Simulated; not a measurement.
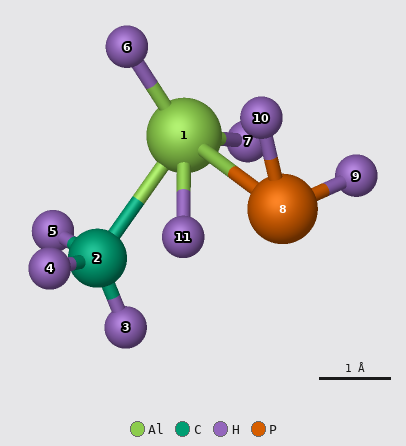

Fig. 1: The structure as given in the input (ball-and-stick view, seen at a tilt; atoms are numbered from 1 in the order of the input). Sticks mark near contacts.

Molecular dynamics, with input and output: CH$_{8}$AlP (part 1 of 3)

- system: CH$_{8}$AlP
- method: RKS PBE/def2-SVP

It belongs to a series of runs on one base structure; here: dynamics from the highest image of the converged band. Figures and captions count atoms from 1; the log counts them from 0 in places.

Output
```
Engine: dft, aarch64-unknown-linux-gnu
Functional definition: PBE
  parameter kappa = 0.804
  parameter beta = 0.06672455060314922
  exchange = pbe_x(kappa = kappa, mu = beta*pi^2/3)
  correlation = pbe_c(beta = beta)
1022 factors; their error is unknown
mean field evaluation 1: about -17028.1610 eV, gradient 5.3e1 eV
mean field evaluation 2: about -17014.8561 eV, gradient 7.9e1 eV
mean field evaluation 4: about -17035.4083 eV, gradient 5.8e0 eV
mean field evaluation 8: about -17035.5373 eV, gradient 3.4e-1 eV
mean field evaluation 16: about -17035.5039 eV, gradient 2.1e-4 eV
mean field -17035.50386501 eV, -626.0432199598 hartree, gradient 4.1e-5 eV, S^2 0.000000; 0 other end points of the search recorded, 0 dependent functions left out
the calculation of the forces begins
reference -17035.50390435 eV, -626.0432214056 hartree; 21, 21 occupied and 69, 69 virtual orbitals, 1022 factors
md step     0: t =     0.00 fs  T =   100.0 K  F+E_penalty+E_count = -17035.50386501 eV  E_kin = 0.116334 eV  conserved = -17035.38753101 eV  (26 SCF iters)
these checks for a lower state are left out or cut short: starts, cluster_reference, orbital_swaps, neighbouring_geometries, increment
1022 factors; their error is unknown
mean field -17035.50182453 eV, -626.0431449736 hartree, gradient 2.3e-5 eV, S^2 0.000000; 0 other end points of the search recorded, 0 dependent functions left out
the calculation of the forces begins
reference -17035.50186387 eV, -626.0431464195 hartree; 21, 21 occupied and 69, 69 virtual orbitals, 1022 factors
md step     1: t =     0.50 fs  T =    98.3 K  F+E_penalty+E_count = -17035.50182453 eV  E_kin = 0.114317 eV  conserved = -17035.38750733 eV  (28 SCF iters)
[... from here on the SCF iterations and repeated set-up lines of each step are left out, up to the last step ...]
md step     2: t =     1.00 fs  T =    93.4 K  F+E_penalty+E_count = -17035.49604016 eV  E_kin = 0.108600 eV  conserved = -17035.38743997 eV  (28 SCF iters)
md step     3: t =     1.50 fs  T =    86.2 K  F+E_penalty+E_count = -17035.48757901 eV  E_kin = 0.100233 eV  conserved = -17035.38734564 eV  (29 SCF iters)
md step     4: t =     2.00 fs  T =    78.0 K  F+E_penalty+E_count = -17035.47793612 eV  E_kin = 0.090690 eV  conserved = -17035.38724568 eV  (28 SCF iters)
md step     5: t =     2.50 fs  T =    70.1 K  F+E_penalty+E_count = -17035.46869781 eV  E_kin = 0.081537 eV  conserved = -17035.38716113 eV  (29 SCF iters)
md step     6: t =     3.00 fs  T =    63.7 K  F+E_penalty+E_count = -17035.46120904 eV  E_kin = 0.074101 eV  conserved = -17035.38710798 eV  (28 SCF iters)
md step     7: t =     3.50 fs  T =    59.5 K  F+E_penalty+E_count = -17035.45631393 eV  E_kin = 0.069219 eV  conserved = -17035.38709532 eV  (22 SCF iters)
md step     8: t =     4.00 fs  T =    57.7 K  F+E_penalty+E_count = -17035.45421612 eV  E_kin = 0.067094 eV  conserved = -17035.38712258 eV  (23 SCF iters)
md step     9: t =     4.50 fs  T =    57.9 K  F+E_penalty+E_count = -17035.45449078 eV  E_kin = 0.067311 eV  conserved = -17035.38717951 eV  (28 SCF iters)
md step    10: t =     5.00 fs  T =    59.3 K  F+E_penalty+E_count = -17035.45624863 eV  E_kin = 0.069000 eV  conserved = -17035.38724827 eV  (29 SCF iters)
md step    11: t =     5.50 fs  T =    61.1 K  F+E_penalty+E_count = -17035.45841905 eV  E_kin = 0.071111 eV  conserved = -17035.38730774 eV  (29 SCF iters)
md step    12: t =     6.00 fs  T =    62.5 K  F+E_penalty+E_count = -17035.46008302 eV  E_kin = 0.072744 eV  conserved = -17035.38733910 eV  (29 SCF iters)
md step    13: t =     6.50 fs  T =    63.1 K  F+E_penalty+E_count = -17035.46076239 eV  E_kin = 0.073430 eV  conserved = -17035.38733233 eV  (29 SCF iters)
md step    14: t =     7.00 fs  T =    63.0 K  F+E_penalty+E_count = -17035.46056848 eV  E_kin = 0.073277 eV  conserved = -17035.38729117 eV  (29 SCF iters)
md step    15: t =     7.50 fs  T =    62.7 K  F+E_penalty+E_count = -17035.46014553 eV  E_kin = 0.072914 eV  conserved = -17035.38723115 eV  (29 SCF iters)
md step    16: t =     8.00 fs  T =    63.0 K  F+E_penalty+E_count = -17035.46042400 eV  E_kin = 0.073249 eV  conserved = -17035.38717499 eV  (29 SCF iters)
md step    17: t =     8.50 fs  T =    64.6 K  F+E_penalty+E_count = -17035.46227048 eV  E_kin = 0.075128 eV  conserved = -17035.38714282 eV  (29 SCF iters)
md step    18: t =     9.00 fs  T =    67.9 K  F+E_penalty+E_count = -17035.46617995 eV  E_kin = 0.079036 eV  conserved = -17035.38714358 eV  (28 SCF iters)
md step    19: t =     9.50 fs  T =    73.0 K  F+E_penalty+E_count = -17035.47213928 eV  E_kin = 0.084967 eV  conserved = -17035.38717192 eV  (27 SCF iters)
md step    20: t =    10.00 fs  T =    79.5 K  F+E_penalty+E_count = -17035.47971098 eV  E_kin = 0.092500 eV  conserved = -17035.38721122 eV  (27 SCF iters)
md step    21: t =    10.50 fs  T =    86.9 K  F+E_penalty+E_count = -17035.48828624 eV  E_kin = 0.101044 eV  conserved = -17035.38724248 eV  (28 SCF iters)
md step    22: t =    11.00 fs  T =    94.7 K  F+E_penalty+E_count = -17035.49738268 eV  E_kin = 0.110130 eV  conserved = -17035.38725239 eV  (28 SCF iters)
md step    23: t =    11.50 fs  T =   102.8 K  F+E_penalty+E_count = -17035.50685954 eV  E_kin = 0.119622 eV  conserved = -17035.38723723 eV  (28 SCF iters)
md step    24: t =    12.00 fs  T =   111.6 K  F+E_penalty+E_count = -17035.51697706 eV  E_kin = 0.129772 eV  conserved = -17035.38720481 eV  (28 SCF iters)
md step    25: t =    12.50 fs  T =   121.3 K  F+E_penalty+E_count = -17035.52828611 eV  E_kin = 0.141116 eV  conserved = -17035.38717045 eV  (28 SCF iters)
md step    26: t =    13.00 fs  T =   132.6 K  F+E_penalty+E_count = -17035.54139743 eV  E_kin = 0.154245 eV  conserved = -17035.38715215 eV  (28 SCF iters)
md step    27: t =    13.50 fs  T =   145.7 K  F+E_penalty+E_count = -17035.55670270 eV  E_kin = 0.169536 eV  conserved = -17035.38716693 eV  (28 SCF iters)
md step    28: t =    14.00 fs  T =   160.7 K  F+E_penalty+E_count = -17035.57411739 eV  E_kin = 0.186892 eV  conserved = -17035.38722561 eV  (27 SCF iters)
md step    29: t =    14.50 fs  T =   176.7 K  F+E_penalty+E_count = -17035.59291299 eV  E_kin = 0.205582 eV  conserved = -17035.38733107 eV  (27 SCF iters)
md step    30: t =    15.00 fs  T =   192.7 K  F+E_penalty+E_count = -17035.61168333 eV  E_kin = 0.224208 eV  conserved = -17035.38747518 eV  (27 SCF iters)
md step    31: t =    15.50 fs  T =   207.0 K  F+E_penalty+E_count = -17035.62848428 eV  E_kin = 0.240848 eV  conserved = -17035.38763607 eV  (27 SCF iters)
md step    32: t =    16.00 fs  T =   217.8 K  F+E_penalty+E_count = -17035.64117323 eV  E_kin = 0.253393 eV  conserved = -17035.38778045 eV  (27 SCF iters)
md step    33: t =    16.50 fs  T =   223.6 K  F+E_penalty+E_count = -17035.64793256 eV  E_kin = 0.260067 eV  conserved = -17035.38786523 eV  (27 SCF iters)
md step    34: t =    17.00 fs  T =   223.6 K  F+E_penalty+E_count = -17035.64791610 eV  E_kin = 0.260067 eV  conserved = -17035.38784871 eV  (27 SCF iters)
md step    35: t =    17.50 fs  T =   218.5 K  F+E_penalty+E_count = -17035.64185417 eV  E_kin = 0.254147 eV  conserved = -17035.38770672 eV  (27 SCF iters)
md step    36: t =    18.00 fs  T =   210.5 K  F+E_penalty+E_count = -17035.63236961 eV  E_kin = 0.244918 eV  conserved = -17035.38745144 eV  (27 SCF iters)
md step    37: t =    18.50 fs  T =   203.4 K  F+E_penalty+E_count = -17035.62373633 eV  E_kin = 0.236595 eV  conserved = -17035.38714162 eV  (27 SCF iters)
md step    38: t =    19.00 fs  T =   201.2 K  F+E_penalty+E_count = -17035.62094590 eV  E_kin = 0.234074 eV  conserved = -17035.38687195 eV  (27 SCF iters)
md step    39: t =    19.50 fs  T =   207.6 K  F+E_penalty+E_count = -17035.62825615 eV  E_kin = 0.241517 eV  conserved = -17035.38673953 eV  (27 SCF iters)
md step    40: t =    20.00 fs  T =   224.3 K  F+E_penalty+E_count = -17035.64773736 eV  E_kin = 0.260939 eV  conserved = -17035.38679855 eV  (27 SCF iters)
md step    41: t =    20.50 fs  T =   250.5 K  F+E_penalty+E_count = -17035.67847082 eV  E_kin = 0.291438 eV  conserved = -17035.38703318 eV  (27 SCF iters)
md step    42: t =    21.00 fs  T =   283.2 K  F+E_penalty+E_count = -17035.71679574 eV  E_kin = 0.329430 eV  conserved = -17035.38736576 eV  (27 SCF iters)
md step    43: t =    21.50 fs  T =   317.9 K  F+E_penalty+E_count = -17035.75748340 eV  E_kin = 0.369789 eV  conserved = -17035.38769439 eV  (27 SCF iters)
md step    44: t =    22.00 fs  T =   350.2 K  F+E_penalty+E_count = -17035.79528521 eV  E_kin = 0.407349 eV  conserved = -17035.38793637 eV  (27 SCF iters)
md step    45: t =    22.50 fs  T =   376.6 K  F+E_penalty+E_count = -17035.82622246 eV  E_kin = 0.438171 eV  conserved = -17035.38805153 eV  (27 SCF iters)
md step    46: t =    23.00 fs  T =   395.6 K  F+E_penalty+E_count = -17035.84824841 eV  E_kin = 0.460206 eV  conserved = -17035.38804242 eV  (28 SCF iters)
md step    47: t =    23.50 fs  T =   406.9 K  F+E_penalty+E_count = -17035.86125955 eV  E_kin = 0.473320 eV  conserved = -17035.38793985 eV  (27 SCF iters)
md step    48: t =    24.00 fs  T =   411.6 K  F+E_penalty+E_count = -17035.86666027 eV  E_kin = 0.478876 eV  conserved = -17035.38778444 eV  (27 SCF iters)
md step    49: t =    24.50 fs  T =   411.9 K  F+E_penalty+E_count = -17035.86674453 eV  E_kin = 0.479130 eV  conserved = -17035.38761456 eV  (27 SCF iters)
md step    50: t =    25.00 fs  T =   409.7 K  F+E_penalty+E_count = -17035.86409426 eV  E_kin = 0.476636 eV  conserved = -17035.38745857 eV  (27 SCF iters)
md step    51: t =    25.50 fs  T =   407.3 K  F+E_penalty+E_count = -17035.86111270 eV  E_kin = 0.473778 eV  conserved = -17035.38733490 eV  (27 SCF iters)
md step    52: t =    26.00 fs  T =   406.1 K  F+E_penalty+E_count = -17035.85972444 eV  E_kin = 0.472474 eV  conserved = -17035.38725069 eV  (27 SCF iters)
md step    53: t =    26.50 fs  T =   407.5 K  F+E_penalty+E_count = -17035.86124307 eV  E_kin = 0.474038 eV  conserved = -17035.38720517 eV  (27 SCF iters)
md step    54: t =    27.00 fs  T =   411.9 K  F+E_penalty+E_count = -17035.86637176 eV  E_kin = 0.479180 eV  conserved = -17035.38719176 eV  (27 SCF iters)
md step    55: t =    27.50 fs  T =   419.6 K  F+E_penalty+E_count = -17035.87529866 eV  E_kin = 0.488097 eV  conserved = -17035.38720160 eV  (27 SCF iters)
md step    56: t =    28.00 fs  T =   430.3 K  F+E_penalty+E_count = -17035.88783564 eV  E_kin = 0.500609 eV  conserved = -17035.38722699 eV  (27 SCF iters)
md step    57: t =    28.50 fs  T =   443.8 K  F+E_penalty+E_count = -17035.90354436 eV  E_kin = 0.516279 eV  conserved = -17035.38726507 eV  (27 SCF iters)
md step    58: t =    29.00 fs  T =   459.4 K  F+E_penalty+E_count = -17035.92179385 eV  E_kin = 0.534474 eV  conserved = -17035.38731979 eV  (27 SCF iters)
md step    59: t =    29.50 fs  T =   476.5 K  F+E_penalty+E_count = -17035.94171469 eV  E_kin = 0.554314 eV  conserved = -17035.38740067 eV  (27 SCF iters)
md step    60: t =    30.00 fs  T =   493.9 K  F+E_penalty+E_count = -17035.96206320 eV  E_kin = 0.574543 eV  conserved = -17035.38752007 eV  (26 SCF iters)
md step    61: t =    30.50 fs  T =   510.1 K  F+E_penalty+E_count = -17035.98106358 eV  E_kin = 0.593382 eV  conserved = -17035.38768121 eV  (27 SCF iters)
md step    62: t =    31.00 fs  T =   523.1 K  F+E_penalty+E_count = -17035.99637777 eV  E_kin = 0.608508 eV  conserved = -17035.38786969 eV  (26 SCF iters)
md step    63: t =    31.50 fs  T =   530.6 K  F+E_penalty+E_count = -17036.00535625 eV  E_kin = 0.617312 eV  conserved = -17035.38804390 eV  (27 SCF iters)
md step    64: t =    32.00 fs  T =   530.8 K  F+E_penalty+E_count = -17036.00568073 eV  E_kin = 0.617542 eV  conserved = -17035.38813900 eV  (27 SCF iters)
md step    65: t =    32.50 fs  T =   522.8 K  F+E_penalty+E_count = -17035.99633501 eV  E_kin = 0.608250 eV  conserved = -17035.38808550 eV  (28 SCF iters)
md step    66: t =    33.00 fs  T =   507.8 K  F+E_penalty+E_count = -17035.97860283 eV  E_kin = 0.590757 eV  conserved = -17035.38784575 eV  (28 SCF iters)
md step    67: t =    33.50 fs  T =   489.2 K  F+E_penalty+E_count = -17035.95655707 eV  E_kin = 0.569105 eV  conserved = -17035.38745174 eV  (28 SCF iters)
md step    68: t =    34.00 fs  T =   472.3 K  F+E_penalty+E_count = -17035.93649054 eV  E_kin = 0.549470 eV  conserved = -17035.38702059 eV  (28 SCF iters)
md step    69: t =    34.50 fs  T =   462.8 K  F+E_penalty+E_count = -17035.92511331 eV  E_kin = 0.538397 eV  conserved = -17035.38671667 eV  (28 SCF iters)
md step    70: t =    35.00 fs  T =   464.5 K  F+E_penalty+E_count = -17035.92709108 eV  E_kin = 0.540420 eV  conserved = -17035.38667147 eV  (28 SCF iters)
md step    71: t =    35.50 fs  T =   478.1 K  F+E_penalty+E_count = -17035.94311142 eV  E_kin = 0.556205 eV  conserved = -17035.38690666 eV  (28 SCF iters)
md step    72: t =    36.00 fs  T =   500.5 K  F+E_penalty+E_count = -17035.96956618 eV  E_kin = 0.582243 eV  conserved = -17035.38732304 eV  (28 SCF iters)
md step    73: t =    36.50 fs  T =   526.3 K  F+E_penalty+E_count = -17036.00001067 eV  E_kin = 0.612248 eV  conserved = -17035.38776239 eV  (28 SCF iters)
md step    74: t =    37.00 fs  T =   549.7 K  F+E_penalty+E_count = -17036.02752779 eV  E_kin = 0.639439 eV  conserved = -17035.38808917 eV  (28 SCF iters)
md step    75: t =    37.50 fs  T =   566.1 K  F+E_penalty+E_count = -17036.04679905 eV  E_kin = 0.658559 eV  conserved = -17035.38823981 eV  (28 SCF iters)
md step    76: t =    38.00 fs  T =   573.3 K  F+E_penalty+E_count = -17036.05514559 eV  E_kin = 0.666925 eV  conserved = -17035.38822025 eV  (28 SCF iters)
md step    77: t =    38.50 fs  T =   571.2 K  F+E_penalty+E_count = -17036.05252904 eV  E_kin = 0.664454 eV  conserved = -17035.38807548 eV  (28 SCF iters)
md step    78: t =    39.00 fs  T =   561.4 K  F+E_penalty+E_count = -17036.04093165 eV  E_kin = 0.653073 eV  conserved = -17035.38785853 eV  (28 SCF iters)
md step    79: t =    39.50 fs  T =   546.7 K  F+E_penalty+E_count = -17036.02356599 eV  E_kin = 0.635952 eV  conserved = -17035.38761429 eV  (27 SCF iters)
md step    80: t =    40.00 fs  T =   530.2 K  F+E_penalty+E_count = -17036.00417801 eV  E_kin = 0.616804 eV  conserved = -17035.38737410 eV  (28 SCF iters)
md step    81: t =    40.50 fs  T =   515.2 K  F+E_penalty+E_count = -17035.98652292 eV  E_kin = 0.599361 eV  conserved = -17035.38716183 eV  (28 SCF iters)
md step    82: t =    41.00 fs  T =   504.6 K  F+E_penalty+E_count = -17035.97396551 eV  E_kin = 0.586969 eV  conserved = -17035.38699607 eV  (27 SCF iters)
md step    83: t =    41.50 fs  T =   500.5 K  F+E_penalty+E_count = -17035.96915497 eV  E_kin = 0.582263 eV  conserved = -17035.38689242 eV  (27 SCF iters)
md step    84: t =    42.00 fs  T =   504.5 K  F+E_penalty+E_count = -17035.97375246 eV  E_kin = 0.586890 eV  conserved = -17035.38686295 eV  (27 SCF iters)
md step    85: t =    42.50 fs  T =   516.9 K  F+E_penalty+E_count = -17035.98823510 eV  E_kin = 0.601324 eV  conserved = -17035.38691159 eV  (28 SCF iters)
md step    86: t =    43.00 fs  T =   537.1 K  F+E_penalty+E_count = -17036.01182654 eV  E_kin = 0.624793 eV  conserved = -17035.38703339 eV  (27 SCF iters)
md step    87: t =    43.50 fs  T =   563.3 K  F+E_penalty+E_count = -17036.04257734 eV  E_kin = 0.655362 eV  conserved = -17035.38721495 eV  (27 SCF iters)
md step    88: t =    44.00 fs  T =   593.2 K  F+E_penalty+E_count = -17036.07758590 eV  E_kin = 0.690149 eV  conserved = -17035.38743713 eV  (27 SCF iters)
md step    89: t =    44.50 fs  T =   623.8 K  F+E_penalty+E_count = -17036.11331778 eV  E_kin = 0.725640 eV  conserved = -17035.38767745 eV  (27 SCF iters)
md step    90: t =    45.00 fs  T =   651.6 K  F+E_penalty+E_count = -17036.14597885 eV  E_kin = 0.758067 eV  conserved = -17035.38791144 eV  (27 SCF iters)
md step    91: t =    45.50 fs  T =   673.8 K  F+E_penalty+E_count = -17036.17192188 eV  E_kin = 0.783811 eV  conserved = -17035.38811137 eV  (27 SCF iters)
md step    92: t =    46.00 fs  T =   687.6 K  F+E_penalty+E_count = -17036.18810625 eV  E_kin = 0.799863 eV  conserved = -17035.38824296 eV  (27 SCF iters)
md step    93: t =    46.50 fs  T =   691.4 K  F+E_penalty+E_count = -17036.19264990 eV  E_kin = 0.804386 eV  conserved = -17035.38826379 eV  (27 SCF iters)
md step    94: t =    47.00 fs  T =   685.4 K  F+E_penalty+E_count = -17036.18546674 eV  E_kin = 0.797333 eV  conserved = -17035.38813342 eV  (28 SCF iters)
md step    95: t =    47.50 fs  T =   671.3 K  F+E_penalty+E_count = -17036.16883261 eV  E_kin = 0.780996 eV  conserved = -17035.38783670 eV  (27 SCF iters)
md step    96: t =    48.00 fs  T =   653.4 K  F+E_penalty+E_count = -17036.14753394 eV  E_kin = 0.760120 eV  conserved = -17035.38741387 eV  (27 SCF iters)
md step    97: t =    48.50 fs  T =   637.1 K  F+E_penalty+E_count = -17036.12817388 eV  E_kin = 0.741198 eV  conserved = -17035.38697575 eV  (28 SCF iters)
md step    98: t =    49.00 fs  T =   628.2 K  F+E_penalty+E_count = -17036.11746232 eV  E_kin = 0.730787 eV  conserved = -17035.38667553 eV  (27 SCF iters)
md step    99: t =    49.50 fs  T =   630.3 K  F+E_penalty+E_count = -17036.11993296 eV  E_kin = 0.733296 eV  conserved = -17035.38663676 eV  (26 SCF iters)
md step   100: t =    50.00 fs  T =   644.1 K  F+E_penalty+E_count = -17036.13613182 eV  E_kin = 0.749251 eV  conserved = -17035.38688114 eV  (27 SCF iters)
md step   101: t =    50.50 fs  T =   666.2 K  F+E_penalty+E_count = -17036.16231342 eV  E_kin = 0.775003 eV  conserved = -17035.38731012 eV  (27 SCF iters)
md step   102: t =    51.00 fs  T =   691.2 K  F+E_penalty+E_count = -17036.19189346 eV  E_kin = 0.804133 eV  conserved = -17035.38776017 eV  (28 SCF iters)
md step   103: t =    51.50 fs  T =   713.3 K  F+E_penalty+E_count = -17036.21787786 eV  E_kin = 0.829792 eV  conserved = -17035.38808628 eV  (28 SCF iters)
md step   104: t =    52.00 fs  T =   727.9 K  F+E_penalty+E_count = -17036.23505092 eV  E_kin = 0.846831 eV  conserved = -17035.38822009 eV  (28 SCF iters)
md step   105: t =    52.50 fs  T =   733.1 K  F+E_penalty+E_count = -17036.24106863 eV  E_kin = 0.852895 eV  conserved = -17035.38817346 eV  (28 SCF iters)
md step   106: t =    53.00 fs  T =   729.2 K  F+E_penalty+E_count = -17036.23635503 eV  E_kin = 0.848347 eV  conserved = -17035.38800766 eV  (27 SCF iters)
md step   107: t =    53.50 fs  T =   718.1 K  F+E_penalty+E_count = -17036.22323391 eV  E_kin = 0.835440 eV  conserved = -17035.38779403 eV  (28 SCF iters)
md step   108: t =    54.00 fs  T =   702.5 K  F+E_penalty+E_count = -17036.20486559 eV  E_kin = 0.817278 eV  conserved = -17035.38758806 eV  (28 SCF iters)
md step   109: t =    54.50 fs  T =   685.1 K  F+E_penalty+E_count = -17036.18439711 eV  E_kin = 0.796980 eV  conserved = -17035.38741723 eV  (27 SCF iters)
md step   110: t =    55.00 fs  T =   668.1 K  F+E_penalty+E_count = -17036.16450249 eV  E_kin = 0.777215 eV  conserved = -17035.38728767 eV  (28 SCF iters)
md step   111: t =    55.50 fs  T =   653.4 K  F+E_penalty+E_count = -17036.14726483 eV  E_kin = 0.760073 eV  conserved = -17035.38719145 eV  (27 SCF iters)
md step   112: t =    56.00 fs  T =   642.2 K  F+E_penalty+E_count = -17036.13426396 eV  E_kin = 0.747145 eV  conserved = -17035.38711914 eV  (27 SCF iters)
md step   113: t =    56.50 fs  T =   635.8 K  F+E_penalty+E_count = -17036.12669807 eV  E_kin = 0.739631 eV  conserved = -17035.38706705 eV  (27 SCF iters)
md step   114: t =    57.00 fs  T =   634.7 K  F+E_penalty+E_count = -17036.12542488 eV  E_kin = 0.738385 eV  conserved = -17035.38704027 eV  (27 SCF iters)
```

The PBE/def2-SVP dynamics run behind this (11 atoms in its input) took 4.9 min of wall time on 2 threads of Arm Neoverse V1, with a peak memory of 0.12 GiB. Command: `dft run input.yaml --threads 2 --pin off --max-ram 3072MiB --backend cpu --events-out ev --progress --plain --runs-dir out`. The host was shared, and the program was a development build.
